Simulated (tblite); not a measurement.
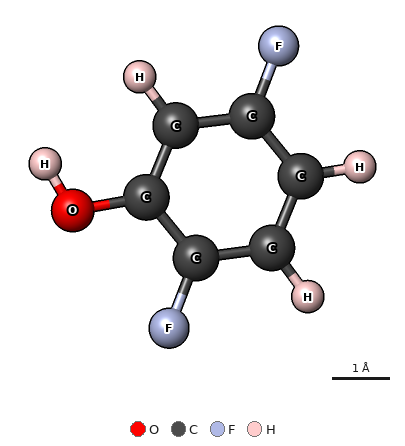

*The input geometry (ball-and-stick view, seen at a tilt).*

Bond lengths as drawn: C–C 1.38 to 1.40 Å, C–F 1.35 Å, C–H 1.08 Å, C–O 1.35 Å and H–O 0.97 Å.

Molecular dynamics of C₆H₄F₂O (part 1 of 2)

The run: molecular dynamics of C₆H₄F₂O (2,5-difluorophenol). Method and program: GFN2-xTB Langevin dynamics, gas phase (tblite 0.8.0).

Log
```
t/fs     T/K   E - E0/eV
     0.0    710.7     0.0000
   525.0    583.4     0.5183
  1050.0    462.4     0.6384
  1575.0    586.5     0.6110
  2100.0    481.6     0.8910
  2625.0    376.9     0.4117
  3150.0    528.1     0.6278
  3675.0    552.4     0.7763
  4200.0    349.6     0.5723
  4725.0    467.2     0.5719
  5250.0    593.7     0.5376
  5775.0    465.9     0.4708
  6300.0    325.0     0.5116
  6825.0    562.7     0.6571
  7350.0    555.3     0.8917
  7875.0    492.9     0.4829
  8400.0    317.1     0.9566
  8925.0    413.3     0.9755
  9450.0    481.4     0.7605
  9975.0    578.7     0.4367
 10500.0    423.0     0.3626
 11025.0    533.8     0.5499
 11550.0    481.5     0.8040
 12075.0    505.9     0.9899
 12600.0    431.0     0.4364
```

Trajectory as extended XYZ (Å, eV, eV/Å), 25 frames, from step=0 to step=8400
```
13
Properties=species:S:1:pos:R:3:forces:R:3 step=0 time_fs=0.0 energy=-772.96298 temperature=710.7
O     2.3406   -0.4046   -0.7725    0.0010  -0.0010   0.0000
C     1.0758   -0.1787   -0.3590    0.0010   0.0000   0.0040
C     0.2044   -1.2023   -0.0081    0.0000  -0.0020  -0.0010
C    -1.0796   -0.8960    0.4068    0.0010  -0.0010   0.0000
F    -1.9014   -1.9101    0.7389   -0.0010   0.0020   0.0010
C    -1.5393    0.4037    0.4902    0.0000  -0.0020  -0.0010
C    -0.6746    1.4282    0.1428   -0.0020  -0.0010  -0.0010
C     0.6083    1.1374   -0.2741    0.0000   0.0010   0.0000
F     1.4324    2.1475   -0.6080    0.0030   0.0000   0.0000
H     2.5285   -1.3511   -0.7815    0.0000   0.0030  -0.0010
H     0.5188   -2.2345   -0.0558    0.0000  -0.0020  -0.0020
H    -2.5457    0.6034    0.8174    0.0010   0.0020   0.0010
H    -0.9857    2.4591    0.1918   -0.0020   0.0000  -0.0010
13
Properties=species:S:1:pos:R:3:forces:R:3 step=350 time_fs=525.0 energy=-772.44473 temperature=583.4
O     3.0481    0.1743   -0.0455   -0.8180  -0.0860   0.5930
C     1.6816    0.1839   -0.2142    0.4510   0.5630   0.0650
C     1.1785   -0.6739   -1.1638   -1.2730  -1.8460  -0.1770
C    -0.1864   -0.9402   -1.3124    0.7020   2.2460   0.7200
F    -0.6235   -1.8201   -2.1928   -0.1510  -0.6500  -0.2370
C    -1.0659   -0.0579   -0.6824   -0.4680  -0.6840  -0.1300
C    -0.6181    0.9732    0.0971    1.1710   0.3670   0.7870
C     0.7589    1.0265    0.4029   -0.7620   1.0170  -0.2020
F     1.0869    2.0381    1.2433    0.4640  -0.3810  -0.1140
H     3.2999   -0.7594   -0.1308    0.3310   0.4310  -0.1230
H     1.8241   -1.3913   -1.6238    0.5190  -0.0790  -0.3990
H    -2.1117   -0.2516   -0.6990   -0.6390   0.0090  -0.4630
H    -1.2683    1.7548    0.5401    0.4740  -0.9050  -0.3210
13
Properties=species:S:1:pos:R:3:forces:R:3 step=700 time_fs=1050.0 energy=-772.32463 temperature=462.4
O     3.0991    1.0471    0.2224   -1.5470   0.3570   0.4650
C     1.9202    0.8284   -0.4435    1.2080  -0.2170   0.2740
C     1.8235    0.1721   -1.6483    2.2650  -0.6120  -1.5390
C     0.6957    0.0399   -2.3884   -1.5000  -0.8520  -0.0770
F     0.7639   -0.7702   -3.4916   -0.1420   0.8750   0.3490
C    -0.5572    0.4200   -1.8548    0.0990  -1.9900  -1.8040
C    -0.5400    0.7868   -0.5505    0.1370   0.6240  -0.4010
C     0.6756    1.0718    0.0508   -1.5530   1.4140   2.9640
F     0.5032    1.6428    1.3140    0.5230  -0.4740  -0.7700
H     3.9138    0.8290   -0.2207    0.0120  -0.3070  -0.6770
H     2.7307   -0.2588   -2.0911   -0.1840   0.2420   0.1360
H    -1.4800    0.0968   -2.3827    0.7870   0.5900   0.3940
H    -1.4893    0.9197   -0.0882   -0.1060   0.3510   0.6850
13
Properties=species:S:1:pos:R:3:forces:R:3 step=1050 time_fs=1575.0 energy=-772.35195 temperature=586.5
O     2.8284    1.2121    0.2098    1.6500  -0.7530   0.8480
C     1.9848    0.9747   -0.7832   -2.2770  -0.1500  -0.6270
C     2.1725    0.4324   -2.0454    2.5120  -0.2210   0.0780
C     1.1968    0.1775   -2.9730   -0.6820   1.3730   0.3530
F     1.5556   -0.1637   -4.2179   -0.1140  -0.5010   0.0590
C    -0.0855    0.6140   -2.6796   -0.7630  -0.0760  -1.1510
C    -0.3180    1.3373   -1.5197   -0.5990  -0.9360   0.2840
C     0.6482    1.3926   -0.5520    1.0570   0.7250   1.1050
F     0.4772    2.0023    0.6783   -0.4750  -0.4040  -1.1200
H     3.4686    0.4849    0.4419   -0.6920   0.8320  -0.7190
H     3.2033    0.2927   -2.3821   -0.1460  -0.3430   0.2260
H    -0.8932    0.4681   -3.4234    0.5970   0.1890   0.5910
H    -1.3231    1.6523   -1.3083   -0.0670   0.2650   0.0710
13
Properties=species:S:1:pos:R:3:forces:R:3 step=1400 time_fs=2100.0 energy=-772.07202 temperature=481.6
O     3.7416    0.0765    1.4221    0.8990  -0.5620  -2.7740
C     2.8652   -0.1781    0.3893   -0.6930   0.1510   1.1410
C     3.3264   -0.2385   -0.9748    0.7240   0.3330   4.5020
C     2.4618   -0.1444   -1.9634   -1.5530  -0.6340  -3.8710
F     2.9772   -0.1567   -3.2799   -0.7940   0.0650   1.5950
C     1.0704   -0.1718   -1.7765   -1.2580   0.9000  -0.8080
C     0.6350   -0.1053   -0.4620    0.0660  -1.0460   0.2510
C     1.4842   -0.2830    0.6402   -0.4210   1.2260   0.1650
F     0.8710   -0.2000    1.9615    1.5420  -0.2070  -2.3540
H     3.3748    0.0721    2.2773   -1.1050  -0.0910   1.3150
H     4.3791   -0.2233   -0.9696    0.9350   0.0760  -0.7650
H     0.2468   -0.0703   -2.6175    2.1270  -0.2150   1.5860
H    -0.4100   -0.0554   -0.2495   -0.4690   0.0060   0.0170
13
Properties=species:S:1:pos:R:3:forces:R:3 step=1750 time_fs=2625.0 energy=-772.55128 temperature=376.9
O     4.2892   -1.5186    1.5971   -0.5780  -0.3360   0.6550
C     3.5548   -1.1198    0.5522    0.5410   1.0450  -0.9730
C     4.2291   -0.8253   -0.6661    0.5710  -1.3050   1.4850
C     3.3885   -0.5239   -1.6693   -0.7290   1.5760  -2.4560
F     3.8761   -0.2428   -2.8969    0.8280  -0.2550  -0.4100
C     2.0440   -0.2343   -1.6111   -0.9080  -0.6830  -0.1180
C     1.4142   -0.4190   -0.3966   -1.5510   0.8850  -2.4760
C     2.1793   -0.8013    0.6226    1.2420  -0.8010   2.0550
F     1.5482   -0.9014    1.8209    0.2810  -0.3910   0.6450
H     3.6695   -1.7274    2.3216    0.3830   0.1020  -0.0050
H     5.3128   -0.9937   -0.8819   -1.2150   0.1550   0.6270
H     1.4428   -0.0505   -2.5046    0.5940   0.1610   0.3120
H     0.3370   -0.2258   -0.3915    0.5410  -0.1530   0.6600
13
Properties=species:S:1:pos:R:3:forces:R:3 step=2100 time_fs=3150.0 energy=-772.33522 temperature=528.1
O     4.5450   -1.7070    2.4130   -0.4600   1.1210   0.0900
C     4.2089   -1.4569    1.1198   -0.9520  -0.4400   1.3550
C     4.8528   -2.0398    0.0842    2.8880  -2.1440  -0.0520
C     4.4920   -1.7315   -1.1980   -0.0600   0.6440  -1.4720
F     5.3116   -2.0140   -2.2459   -0.0860  -0.3620   0.4530
C     3.3412   -1.0083   -1.5337    1.3960   0.1910  -0.3140
C     2.5780   -0.6122   -0.4626   -1.1220   1.0110   1.3620
C     3.0321   -0.7571    0.8498    0.7700  -0.2680  -0.7240
F     2.5666   -0.2141    1.9983   -1.3590   0.5050  -0.3340
H     3.9789   -1.0896    2.9634    0.7710  -0.9330  -0.4120
H     5.7398   -2.7319    0.3616   -1.3840   1.2930  -0.8220
H     3.3027   -0.5789   -2.5636   -0.6140  -0.8480   1.0480
H     1.6016   -0.1554   -0.5843    0.2130   0.2320  -0.1780
13
Properties=species:S:1:pos:R:3:forces:R:3 step=2450 time_fs=3675.0 energy=-772.18672 temperature=552.4
O     6.9164   -1.6069    1.7248   -1.9270   0.0720  -0.0340
C     5.9316   -2.0288    0.8209    1.2300  -0.2770   0.9120
C     6.3903   -2.9487   -0.1504   -1.2550   0.2020  -0.3460
C     5.3849   -3.3265   -1.0118   -0.6230  -2.1350  -1.2950
F     5.7648   -4.3648   -1.9039   -0.6070   1.4800   0.7160
C     3.9829   -2.9925   -1.0122    1.9150  -1.0980  -0.8330
C     3.5185   -2.1903   -0.0258    2.4570   0.9110   0.6270
C     4.5722   -1.7272    0.8604   -1.8290   1.3560  -0.1270
F     4.1515   -0.6849    1.6956    0.5980  -1.0130  -0.1550
H     6.5104   -1.2577    2.5586    0.2920  -0.1690  -0.9870
H     7.4064   -3.3519   -0.2865   -0.7800   0.5650   0.3830
H     3.3229   -3.3540   -1.7996    0.4440  -0.1210   0.2540
H     2.5116   -1.8321   -0.1371    0.0850   0.2250   0.8850
13
Properties=species:S:1:pos:R:3:forces:R:3 step=2800 time_fs=4200.0 energy=-772.39069 temperature=349.6
O     6.9133   -0.2564    0.2522    2.3140  -2.2050  -1.8050
C     6.6139   -1.5275   -0.2163    0.1050  -1.0220   0.1540
C     7.3960   -2.1444   -1.2449   -0.6830   0.7470   0.0690
C     7.0762   -3.4115   -1.7908    0.3780   1.7150   0.9190
F     7.7342   -3.9603   -2.8365   -0.1360   0.5170   0.4790
C     6.0003   -4.0472   -1.2517   -1.2950  -0.8790   0.6820
C     5.2696   -3.5525   -0.1647   -0.5320   1.2770  -0.1340
C     5.5545   -2.2892    0.3901    2.4680  -1.1550  -3.3720
F     4.7819   -1.7042    1.2436   -1.3290   0.8020   1.6510
H     6.1802    0.1982    0.5546   -2.2400   0.9930   1.0320
H     8.1018   -1.4874   -1.7465    0.1150  -0.3280   0.2570
H     5.6347   -4.9453   -1.7213    0.0880  -0.2520   0.0510
H     4.2954   -3.9751    0.1109    0.7470  -0.2090   0.0170
13
Properties=species:S:1:pos:R:3:forces:R:3 step=3150 time_fs=4725.0 energy=-772.39105 temperature=467.2
O     7.3329   -1.0219    0.9982   -0.1770  -1.5230  -1.6720
C     7.0101   -2.2237    0.3312   -0.1010   1.9830   2.2970
C     7.6112   -2.5353   -0.8541    1.3140   0.0500  -1.7590
C     7.5710   -3.8209   -1.3883   -1.5170  -0.0220   1.1350
F     8.2021   -4.1351   -2.5152    0.1870  -0.0060  -0.0100
C     6.6836   -4.7439   -0.7626    0.9320  -1.8070  -3.0820
C     5.8673   -4.3287    0.2007   -0.3530   1.3270   2.3740
C     6.1212   -3.1234    0.8559   -1.5110  -0.5030   1.3290
F     5.3798   -2.8922    2.0529    1.1050   0.0960  -1.6470
H     6.7279   -0.9194    1.7242   -0.3670   0.0680   0.5570
H     8.1218   -1.6986   -1.3479    0.1420  -0.6810   0.1730
H     6.4500   -5.8026   -1.1248    0.8970   1.6220   0.0270
H     5.1207   -4.9421    0.6262   -0.5520  -0.6060   0.2790
13
Properties=species:S:1:pos:R:3:forces:R:3 step=3500 time_fs=5250.0 energy=-772.42541 temperature=593.7
O     7.0852   -1.6057    0.7386   -1.4960  -0.5320  -0.3900
C     6.4701   -2.6221    0.0185   -0.2420   0.1040   0.8460
C     7.0205   -2.9573   -1.2367   -1.7060  -0.1480   0.8660
C     6.3660   -4.0345   -1.8744    2.8520   1.4980  -0.5750
F     6.9616   -4.5121   -3.0029   -0.5660   0.2390   0.1550
C     5.3686   -4.7264   -1.2928   -0.2950  -2.1890  -2.1760
C     4.8991   -4.4769   -0.0698   -0.6860   1.2160   2.7110
C     5.3638   -3.3549    0.6202    1.8550  -0.2030  -0.5950
F     5.0717   -3.1430    1.9525    0.0470   0.1240  -1.2070
H     6.3901   -1.2793    1.3474    0.7380  -0.1000  -0.0110
H     7.8134   -2.3215   -1.6279   -0.2600  -0.6290   0.0540
H     5.0117   -5.6270   -1.7964    0.0860   0.2800  -0.0470
H     4.2383   -5.2133    0.3519   -0.3260   0.3400   0.3700
13
Properties=species:S:1:pos:R:3:forces:R:3 step=3850 time_fs=5775.0 energy=-772.49220 temperature=465.9
O     7.7744   -1.0902    1.3400   -0.0870   0.0630   1.4150
C     6.8833   -1.8289    0.6639   -0.3870  -0.7850   1.5110
C     6.7818   -1.6219   -0.6746   -0.0870  -1.1440  -1.2440
C     6.0288   -2.5452   -1.4162    0.4710   0.6500   0.0900
F     6.1627   -2.4512   -2.7435   -0.3590  -0.0940  -0.4190
C     5.2375   -3.5173   -0.8546   -0.5470  -0.7050   1.5680
C     5.1846   -3.7031    0.5372    2.2510   2.2310   0.4360
C     6.0923   -2.8481    1.2216   -1.4340  -0.9010   1.9010
F     6.0934   -2.9702    2.6613    0.2970   0.2510  -1.9400
H     7.7114   -1.2275    2.3230   -0.0290  -0.0100  -1.0320
H     7.4782   -0.9273   -1.1002   -0.1970   0.1980  -0.4280
H     4.6066   -4.2403   -1.2984   -0.1940  -0.1210  -1.4170
H     4.5891   -4.4302    1.0872    0.3040   0.3680  -0.4420
13
Properties=species:S:1:pos:R:3:forces:R:3 step=4200 time_fs=6300.0 energy=-772.45138 temperature=325.0
O     8.3177   -1.7891    1.5801    1.5840   0.4070   1.6100
C     7.0985   -2.0259    1.1405   -0.4660  -0.6930   1.8290
C     6.9986   -2.0207   -0.2192    1.0450   1.2630  -1.2370
C     5.8550   -2.4155   -0.8038   -1.9900  -1.1890  -0.2630
F     5.8369   -2.7046   -2.1064   -0.1670   0.3570  -0.5560
C     4.7390   -2.7521   -0.0244   -0.6100  -0.4990  -1.4850
C     4.8492   -2.7249    1.3100   -0.3270  -0.2980   3.6230
C     6.0339   -2.4401    1.9701    0.6830   0.0440  -0.8580
F     6.1972   -2.7113    3.3188   -0.0090   0.5730  -1.1040
H     8.3913   -1.9646    2.5424   -0.0520   0.1590  -0.4440
H     7.8359   -1.6054   -0.8100   -0.4580  -0.6670   0.4560
H     3.7875   -3.1827   -0.3411    0.5280   0.4550  -0.7540
H     4.0413   -3.0130    2.0106    0.2390   0.0880  -0.8180
13
Properties=species:S:1:pos:R:3:forces:R:3 step=4550 time_fs=6825.0 energy=-772.30588 temperature=562.7
O     6.9406   -0.2745    2.0856   -0.2200  -0.6010  -4.1820
C     6.2963   -1.3595    1.5405    0.2660   1.2660  -0.9710
C     6.1266   -1.3543    0.1228    1.3850   1.7610   1.0230
C     5.7208   -2.5171   -0.4125   -0.5870  -0.5570  -1.9270
F     5.6338   -2.6659   -1.7474    0.2700   0.3840  -0.5840
C     5.3108   -3.6230    0.2721    0.3540   1.2100   1.8790
C     5.2864   -3.5352    1.6292    0.7840   0.2180   2.4970
C     5.8206   -2.4285    2.2973    0.3170   0.6950  -0.3700
F     6.0543   -2.3231    3.6636   -0.5710  -0.4950  -1.0450
H     6.8261   -0.3225    2.9708   -0.2830  -0.0630   4.2770
H     6.5179   -0.4969   -0.5114   -0.6700  -1.2070   1.0670
H     5.2731   -4.5504   -0.1313   -0.7890  -2.2370  -1.5160
H     5.0390   -4.3503    2.2848   -0.2570  -0.3730  -0.1470
```

Run time: the tblite run behind this (13 atoms in its input) needed 50 s of wall time on one thread of AMD EPYC 7B13, with a peak memory of 0.5 GiB. The host was shared, so the time is rough.
